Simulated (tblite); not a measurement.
Geometry relaxation of C₅H₁₁AsSi (part 3 of 3)

Continued. System: C₅H₁₁AsSi. Method: GFN2-xTB geometry optimisation, gas phase (tblite 0.8.0). It belongs to a series of runs on one base structure; here: constitutional isomer.

Geometry of the input (Å):
```
C  -2.4992  1.9392  0.0040
C  -1.6952  0.9117  0.0577
C  -1.6376  0.0140  -1.0689
C  -0.9061  -1.0376  -1.1938
C  0.0119  -1.4704  -0.0944
As 1.8190  -1.4670  -0.8601
Si 3.1739  0.1617  0.1102
H  -2.6118  2.6731  0.8046
H  -3.1166  2.0948  -0.8914
H  -1.1138  0.7969  0.9728
H  -2.3029  0.2552  -1.9289
H  -0.9491  -1.6524  -2.0837
H  -0.2947  -2.5321  0.1391
H  -0.0820  -0.9344  0.8360
H  1.8251  -1.3712  -2.4094
H  3.9860  -0.3849  1.2186
H  2.3198  1.2257  0.6935
H  4.0645  0.7841  -0.8472
```

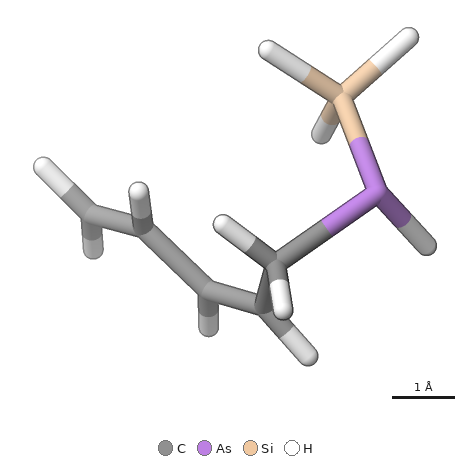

*The geometry at step 146 of the log (stick view, seen at a tilt).*

### Trajectory as extended XYZ, continued
```
18
Properties=species:S:1:pos:R:3:forces:R:3 step=113 energy=-553.71237
C    -1.8686    2.0505    0.1095   -0.0400   0.0030   0.0150
C    -1.3061    0.8453    0.1002    0.0260   0.0030   0.0050
C    -1.5017   -0.1123   -0.9616    0.0020   0.0400   0.0030
C    -0.8888   -1.2942   -1.0936   -0.0270   0.0160  -0.0110
C     0.1486   -1.8759   -0.2164   -0.0050   0.0110  -0.0360
As    1.9923   -1.5719   -0.9910   -0.0080  -0.0180   0.0030
Si    2.4052    0.5013   -0.0245    0.0000   0.0360   0.0070
H    -1.6997    2.7595    0.9022    0.0020  -0.0370   0.0030
H    -2.5248    2.3697   -0.6833    0.0010   0.0150  -0.0250
H    -0.6549    0.5585    0.9149    0.0220  -0.0010   0.0070
H    -2.2162    0.1804   -1.7214   -0.0150   0.0110   0.0110
H    -1.1366   -1.8957   -1.9622    0.0250  -0.0270   0.0040
H     0.0107   -2.9595   -0.1439   -0.0120   0.0110   0.0150
H     0.1288   -1.4596    0.7921    0.0130  -0.0390  -0.0160
H     1.5024   -0.9565   -2.2760    0.0110  -0.0290   0.0020
H     2.1615    0.3789    1.4214    0.0050   0.0230   0.0310
H     1.6180    1.6368   -0.5138   -0.0160  -0.0170  -0.0080
H     3.8208    0.8509   -0.1938    0.0160  -0.0030  -0.0100
18
Properties=species:S:1:pos:R:3:forces:R:3 step=120 energy=-553.71526
C    -1.8765    2.0498    0.1213    0.0080   0.0110  -0.0020
C    -1.3133    0.8450    0.1151    0.0270  -0.0150  -0.0050
C    -1.5030   -0.1050   -0.9543    0.0030   0.0260   0.0000
C    -0.8850   -1.2823   -1.0991    0.0090   0.0000  -0.0040
C     0.1504   -1.8745   -0.2264    0.0020  -0.0090   0.0060
As    2.0068   -1.5876   -0.9723    0.0030  -0.0160   0.0260
Si    2.4016    0.5051   -0.0346   -0.0350   0.0200   0.0180
H    -1.7099    2.7543    0.9172   -0.0160   0.0000   0.0220
H    -2.5146    2.3775   -0.6837   -0.0030  -0.0040   0.0120
H    -0.6700    0.5526    0.9346    0.0040   0.0080  -0.0010
H    -2.2228    0.1949   -1.7057   -0.0060  -0.0100  -0.0270
H    -1.1255   -1.8824   -1.9707   -0.0070   0.0110  -0.0130
H    -0.0030   -2.9561   -0.1568    0.0100  -0.0120  -0.0060
H     0.1382   -1.4691    0.7861   -0.0210   0.0030   0.0070
H     1.5503   -1.0062   -2.2834   -0.0120  -0.0070  -0.0060
H     2.1295    0.4157    1.4108    0.0200   0.0100  -0.0050
H     1.6163    1.6298   -0.5538    0.0050  -0.0260  -0.0130
H     3.8217    0.8450   -0.1854    0.0080   0.0110  -0.0100
18
Properties=species:S:1:pos:R:3:forces:R:3 step=126 energy=-553.71848
C    -1.8832    2.0472    0.1448   -0.0160   0.0020   0.0260
C    -1.3164    0.8442    0.1327   -0.0430   0.0130   0.0020
C    -1.4861   -0.0843   -0.9582   -0.0020  -0.0300   0.0060
C    -0.8657   -1.2592   -1.1125    0.0100  -0.0180  -0.0030
C     0.1483   -1.8730   -0.2278   -0.0360  -0.0200   0.0200
As    2.0238   -1.6195   -0.9263   -0.0280   0.0510  -0.0210
Si    2.3942    0.5063   -0.0504    0.0460  -0.0480  -0.0080
H    -1.7556    2.7302    0.9666    0.0050   0.0190  -0.0080
H    -2.4944    2.3868   -0.6763   -0.0010   0.0120   0.0290
H    -0.7034    0.5356    0.9690    0.0230  -0.0040  -0.0240
H    -2.2077    0.2167   -1.7093    0.0630   0.0250  -0.0110
H    -1.0981   -1.8413   -1.9983    0.0140  -0.0190  -0.0030
H    -0.0232   -2.9532   -0.1695   -0.0110   0.0040   0.0030
H     0.1194   -1.4735    0.7875   -0.0140  -0.0160  -0.0080
H     1.5924   -1.0753   -2.2660    0.0310  -0.0270   0.0260
H     2.1111    0.4887    1.3938   -0.0030  -0.0040   0.0020
H     1.6178    1.5952   -0.6425   -0.0360   0.0380  -0.0190
H     3.8182    0.8348   -0.1985   -0.0020   0.0230  -0.0100
18
Properties=species:S:1:pos:R:3:forces:R:3 step=133 energy=-553.72741
C    -1.9392    2.0364    0.2334    0.0030   0.0050  -0.0240
C    -1.3603    0.8390    0.1834    0.0090  -0.0240  -0.0390
C    -1.4331   -0.0267   -0.9732    0.0400   0.0170  -0.0370
C    -0.8139   -1.2017   -1.1432   -0.0040  -0.0330   0.0290
C     0.1173   -1.8748   -0.2121    0.0450   0.0260  -0.0490
As    2.0456   -1.6860   -0.7815   -0.0170  -0.0840   0.0260
Si    2.3969    0.5117   -0.1172   -0.0510   0.0520  -0.0800
H    -1.9093    2.6599    1.1123    0.0720  -0.0470  -0.0480
H    -2.4622    2.4439   -0.6178   -0.0500  -0.0480   0.0380
H    -0.8069    0.4807    1.0433   -0.0520  -0.0120  -0.0370
H    -2.0760    0.3200   -1.7751    0.0270   0.0610   0.0550
H    -0.9864   -1.7442   -2.0711    0.0350   0.0790   0.0770
H    -0.0896   -2.9492   -0.1881   -0.0470  -0.0130   0.0010
H     0.0444   -1.4925    0.8065   -0.0090  -0.0120   0.0210
H     1.7421   -1.3040   -2.2082   -0.0100   0.0070   0.0330
H     2.0795    0.6683    1.3105    0.0120  -0.0180  -0.0080
H     1.6169    1.5101   -0.8591    0.0320   0.0040   0.0400
H     3.8256    0.8153   -0.2841   -0.0340   0.0390   0.0020
18
Properties=species:S:1:pos:R:3:forces:R:3 step=140 energy=-553.74125
C    -2.0163    2.0167    0.2988    0.0270   0.0040  -0.0270
C    -1.4133    0.8340    0.2095    0.0080  -0.0140   0.0510
C    -1.3661    0.0410   -0.9954    0.0410   0.0180  -0.0010
C    -0.7463   -1.1345   -1.1592   -0.0020   0.0040   0.0180
C     0.0866   -1.8686   -0.1824    0.0280   0.0190  -0.0170
As    2.0519   -1.7667   -0.6340   -0.0200   0.0680  -0.0140
Si    2.4089    0.4964   -0.2052   -0.0070   0.0180   0.0030
H    -2.0422    2.5696    1.2227    0.0030   0.0000  -0.0270
H    -2.4947    2.4806   -0.5490   -0.0060  -0.0400   0.0050
H    -0.9415    0.4239    1.0920    0.0390  -0.0230   0.0080
H    -1.9088    0.4556   -1.8353   -0.0280  -0.0010  -0.0230
H    -0.8285   -1.6251   -2.1249    0.0220   0.0340   0.0030
H    -0.1779   -2.9321   -0.1854   -0.0090   0.0180  -0.0340
H    -0.0307   -1.5013    0.8384    0.0080   0.0110  -0.0060
H     1.8535   -1.5029   -2.1084   -0.0230  -0.0630   0.0440
H     2.1076    0.7748    1.2074   -0.0010   0.0010  -0.0050
H     1.6167    1.4259   -1.0209    0.0160  -0.0250   0.0300
H     3.8325    0.8190   -0.4098   -0.0950  -0.0280  -0.0100
18
Properties=species:S:1:pos:R:3:forces:R:3 step=146 energy=-553.75043
C    -2.0407    2.0039    0.3313   -0.0040  -0.0340   0.0100
C    -1.4225    0.8299    0.2361    0.0420   0.0220   0.0190
C    -1.3346    0.0808   -0.9936   -0.0280   0.0090   0.0020
C    -0.7071   -1.0867   -1.1725    0.0020   0.0140  -0.0080
C     0.0753   -1.8568   -0.1831   -0.0130   0.0220  -0.0100
As    2.0547   -1.7859   -0.5400    0.0220  -0.0520   0.0300
Si    2.4026    0.4939   -0.2376   -0.0730   0.0040   0.0350
H    -2.0865    2.5453    1.2608   -0.0320   0.0160  -0.0300
H    -2.5235    2.4552   -0.5212    0.0270   0.0200   0.0390
H    -0.9561    0.4030    1.1149    0.0140   0.0290  -0.0250
H    -1.8524    0.5221   -1.8376    0.0130  -0.0110   0.0180
H    -0.7471   -1.5377   -2.1576    0.0290  -0.0250  -0.0490
H    -0.2149   -2.9125   -0.2282    0.0170  -0.0030   0.0090
H    -0.0827   -1.5065    0.8383    0.0140  -0.0330   0.0050
H     1.9190   -1.6571   -2.0359   -0.0080   0.0060   0.0090
H     2.1129    0.8337    1.1673    0.0150   0.0000  -0.0680
H     1.5831    1.3535   -1.0962   -0.0130   0.0380   0.0170
H     3.8117    0.8283   -0.4863   -0.0250  -0.0220  -0.0010
18
Properties=species:S:1:pos:R:3:forces:R:3 step=153 energy=-553.75815
C    -2.0498    1.9902    0.3725    0.0240  -0.0240  -0.0220
C    -1.4047    0.8335    0.2490   -0.0050  -0.0160  -0.0080
C    -1.2890    0.1176   -0.9993   -0.0070   0.0030  -0.0180
C    -0.6656   -1.0516   -1.1874   -0.0140  -0.0070   0.0150
C     0.0591   -1.8593   -0.1827   -0.0060  -0.0120  -0.0110
As    2.0499   -1.8011   -0.4306    0.0080   0.0200  -0.0320
Si    2.3492    0.5001   -0.2788    0.0100  -0.0030   0.0060
H    -2.1275    2.5072    1.3130    0.0070  -0.0090   0.0060
H    -2.5217    2.4618   -0.4737   -0.0100   0.0120  -0.0060
H    -0.9395    0.3849    1.1162    0.0040   0.0390   0.0300
H    -1.7778    0.5857   -1.8463    0.0290  -0.0110   0.0190
H    -0.6634   -1.4802   -2.1854   -0.0010   0.0240   0.0140
H    -0.2333   -2.9103   -0.2771   -0.0200  -0.0240   0.0100
H    -0.1430   -1.5457    0.8429   -0.0250  -0.0120  -0.0130
H     1.9830   -1.7787   -1.9380    0.0140   0.0020   0.0140
H     2.0846    0.9168    1.1075    0.0040   0.0110  -0.0310
H     1.5265    1.3240   -1.1700   -0.0160  -0.0050   0.0180
H     3.7540    0.8113   -0.5730    0.0040   0.0110   0.0090
18
Properties=species:S:1:pos:R:3:forces:R:3 step=160 energy=-553.76068
C    -2.0363    1.9846    0.3814    0.0090   0.0030   0.0000
C    -1.3809    0.8351    0.2487   -0.0080   0.0030  -0.0040
C    -1.2712    0.1221   -1.0010   -0.0100   0.0060  -0.0050
C    -0.6643   -1.0545   -1.1941   -0.0030   0.0170   0.0090
C     0.0380   -1.8783   -0.1891    0.0200   0.0030  -0.0080
As    2.0363   -1.7902   -0.3859   -0.0050  -0.0120   0.0150
Si    2.3283    0.5153   -0.2840   -0.0110  -0.0200  -0.0080
H    -2.1033    2.4950    1.3264    0.0010   0.0130   0.0040
H    -2.5292    2.4554   -0.4532   -0.0060  -0.0050  -0.0110
H    -0.8952    0.4022    1.1125    0.0050  -0.0110   0.0170
H    -1.7484    0.5994   -1.8482    0.0070   0.0180   0.0000
H    -0.6521   -1.4648   -2.1979   -0.0120  -0.0270  -0.0220
H    -0.2429   -2.9300   -0.3083    0.0050  -0.0150  -0.0090
H    -0.1997   -1.5846    0.8340    0.0010  -0.0030   0.0220
H     2.0107   -1.8030   -1.8930    0.0020   0.0070  -0.0080
H     2.0908    0.9677    1.0938    0.0020   0.0090   0.0040
H     1.4828    1.3180   -1.1728   -0.0010  -0.0010   0.0030
H     3.7278    0.8170   -0.6104    0.0060   0.0160   0.0010
18
Properties=species:S:1:pos:R:3:forces:R:3 step=166 energy=-553.76137
C    -2.0192    1.9870    0.3784   -0.0110  -0.0030  -0.0020
C    -1.3641    0.8369    0.2474    0.0040   0.0020  -0.0080
C    -1.2717    0.1174   -1.0005   -0.0030  -0.0080   0.0010
C    -0.6760   -1.0647   -1.1962    0.0080  -0.0010   0.0050
C     0.0348   -1.8875   -0.1954   -0.0080  -0.0020   0.0090
As    2.0321   -1.7841   -0.3869    0.0110  -0.0110   0.0090
Si    2.3167    0.5211   -0.2757    0.0050   0.0170  -0.0010
H    -2.0750    2.5089    1.3182    0.0030  -0.0010  -0.0050
H    -2.5300    2.4436   -0.4544    0.0180  -0.0010   0.0090
H    -0.8647    0.4095    1.1068   -0.0020   0.0050   0.0060
H    -1.7524    0.5980   -1.8433   -0.0090   0.0050  -0.0150
H    -0.6808   -1.4840   -2.1974   -0.0060   0.0100   0.0030
H    -0.2360   -2.9418   -0.3201    0.0020   0.0050  -0.0030
H    -0.2050   -1.6012    0.8302    0.0000  -0.0080   0.0010
H     2.0132   -1.7864   -1.8941   -0.0030   0.0030  -0.0080
H     2.0862    0.9751    1.1033   -0.0030  -0.0040   0.0010
H     1.4679    1.3278   -1.1583    0.0020  -0.0100   0.0030
H     3.7153    0.8308   -0.6031   -0.0080   0.0040  -0.0030
18
Properties=species:S:1:pos:R:3:forces:R:3 step=173 energy=-553.76163
C    -2.0096    1.9902    0.3738    0.0010   0.0040   0.0000
C    -1.3565    0.8388    0.2451   -0.0060   0.0020  -0.0010
C    -1.2766    0.1114   -0.9988    0.0070  -0.0010   0.0040
C    -0.6808   -1.0709   -1.1927    0.0000  -0.0030  -0.0020
C     0.0387   -1.8918   -0.1961   -0.0090   0.0010   0.0020
As    2.0354   -1.7818   -0.3986    0.0010   0.0000  -0.0040
Si    2.3110    0.5242   -0.2692    0.0030   0.0020  -0.0050
H    -2.0564    2.5199    1.3096    0.0020  -0.0020   0.0000
H    -2.5240    2.4423   -0.4587    0.0050   0.0030   0.0010
H    -0.8506    0.4168    1.1034   -0.0020  -0.0030   0.0010
H    -1.7647    0.5867   -1.8411   -0.0010  -0.0030   0.0030
H    -0.6962   -1.4932   -2.1922    0.0020  -0.0050  -0.0040
H    -0.2284   -2.9467   -0.3228    0.0010   0.0010  -0.0010
H    -0.1973   -1.6104    0.8317    0.0010   0.0030  -0.0020
H     2.0050   -1.7681   -1.9063    0.0010  -0.0020   0.0020
H     2.0737    0.9666    1.1120   -0.0030   0.0010   0.0070
H     1.4598    1.3293   -1.1508    0.0030  -0.0040   0.0050
H     3.7089    0.8429   -0.5893   -0.0050   0.0050  -0.0050
```

### Summary

```tsv
quantity	value
outcome	converged
total energy	−553.7616 eV
hardware	1 CPU thread, shared host
wall time	2.4 s
peak memory	0.18 GiB
```

Hardware: one thread of Arm Neoverse N1. The machine was shared with other jobs.
